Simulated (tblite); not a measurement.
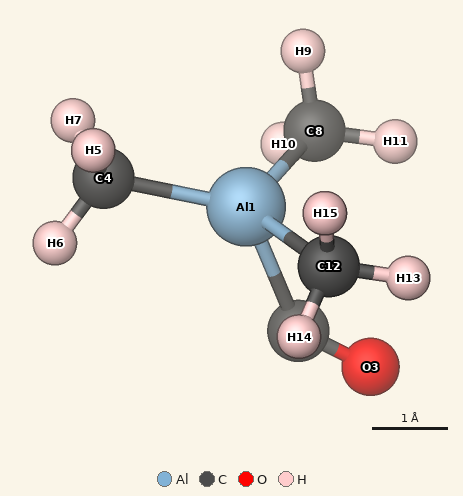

The structure as given in the input (ball-and-stick view, seen at a tilt; atoms are numbered from 1 in the order of the input). Sticks mark near contacts. Bond lengths as drawn: Al–C 1.98 to 2.07 Å, C–H 1.09 to 1.10 Å and C–O 1.13 Å.

Run report: C4H9AlO, dissociation calculation

System: C4H9AlO (Al(CO)Me3).
Method: IPEA1-xTB, R-SCC (tblite 0.8.0).

The geometry comes from this level: GFN2-xTB.

Input file (calc.py)
```python
import json
import numpy as np
from tblite.interface import Calculator
from tblite.interface import symbols_to_numbers

symbols = list(map(str, np.loadtxt("input.xyz", skiprows=2, usecols=0, dtype=str, ndmin=1)))
numbers = np.array(symbols_to_numbers(symbols))
positions = np.loadtxt("input.xyz", skiprows=2, usecols=(1, 2, 3), ndmin=2) / 0.52917721

def run(atoms, charge, uhf):
    xtb = Calculator("IPEA1-xTB", numbers[atoms], positions[atoms], charge=charge, uhf=uhf)
    xtb.set("verbosity", 0)
    return xtb.singlepoint()

result = run(list(range(len(numbers))), 0, 0)
a, b = [0, 1, 2, 3, 4, 5, 6, 11, 12, 13, 14], [7, 8, 9, 10]  # atoms on either side of the bond
channels = [[0, 1, 0, 1], [1, 0, -1, 0], [-1, 0, 1, 0]]  # charge and unpaired electrons of a, then of b
print(f"whole molecule: E = {result.get('energy'):.8f} Eh")
print("fragment a:", " ".join(symbols[i] for i in a), "  fragment b:", " ".join(symbols[i] for i in b))
de = []
for qa, na, qb, nb in channels:
    ea, eb = run(a, qa, na).get("energy"), run(b, qb, nb).get("energy")
    de.append(float(ea + eb - result.get("energy")))
    print(f"a({qa:+d}, {na}) + b({qb:+d}, {nb}): E(a) = {ea:.6f}, E(b) = {eb:.6f} Eh, snapping energy {de[-1] * 27.211386:.3f} eV")
out = {k: np.asarray(result.get(k)).tolist() for k in ("energy", "gradient", "charges", "dipole", "orbital-energies", "orbital-occupations")}
out.update(symbols=symbols, positions=(positions * 0.529177210903).tolist(), snap=de)
json.dump(out, open("results.json", "w"))
```

File input.xyz
```
15
Al(CO)Me3
Al     0.178090     0.019040    -0.064860
C     -0.420580    -0.071780     1.910230
O     -1.356860    -0.112850     2.545150
C      2.061540     0.042010    -0.689410
H      2.204040    -0.613010    -1.556590
H      2.775900    -0.296990     0.066650
H      2.384580     1.043110    -0.994410
C     -0.865730     1.743290    -0.077420
H     -0.789100     2.154530    -1.090850
H     -0.462750     2.512390     0.587100
H     -1.932490     1.657520     0.140850
C     -0.808980    -1.741860    -0.146620
H     -1.860960    -1.733110     0.146830
H     -0.322600    -2.541180     0.419180
H     -0.784100    -2.061120    -1.195860
```

Hardware: 1 thread of Intel Xeon @ 2.50GHz (Skylake/Cascade Lake), 189 GiB of memory available, shared host.

Command:
```bash
python calc.py
```

The program's output
```
whole molecule: E = -20.64840158 Eh
fragment a: Al C O C H H H C H H H   fragment b: C H H H
a(+0, 1) + b(+0, 1): E(a) = -16.498789, E(b) = -3.952041 Eh, snapping energy 5.376 eV
a(+1, 0) + b(-1, 0): E(a) = -16.111412, E(b) = -4.154420 Eh, snapping energy 10.410 eV
a(-1, 0) + b(+1, 0): E(a) = -16.712618, E(b) = -3.404751 Eh, snapping energy 14.450 eV
```

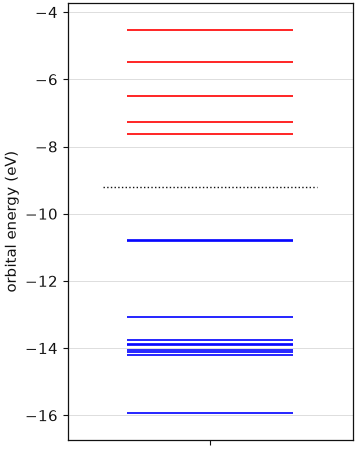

Orbital energies near the frontier; the dotted line parts filled from empty levels, and levels within 0.02 eV of each other stand side by side. Highest filled −10.78 eV, lowest empty −7.63 eV, 3.15 eV apart.

Key numbers

```tsv
quantity	value
outcome	converged
total energy	−20.648402 hartree
basis functions	52
largest force	2.142 eV/Å
HOMO	−10.78 eV
LUMO	−7.63 eV
dipole moment	0.62 D
wall time	0.95 s
peak memory	0.069 GiB
```
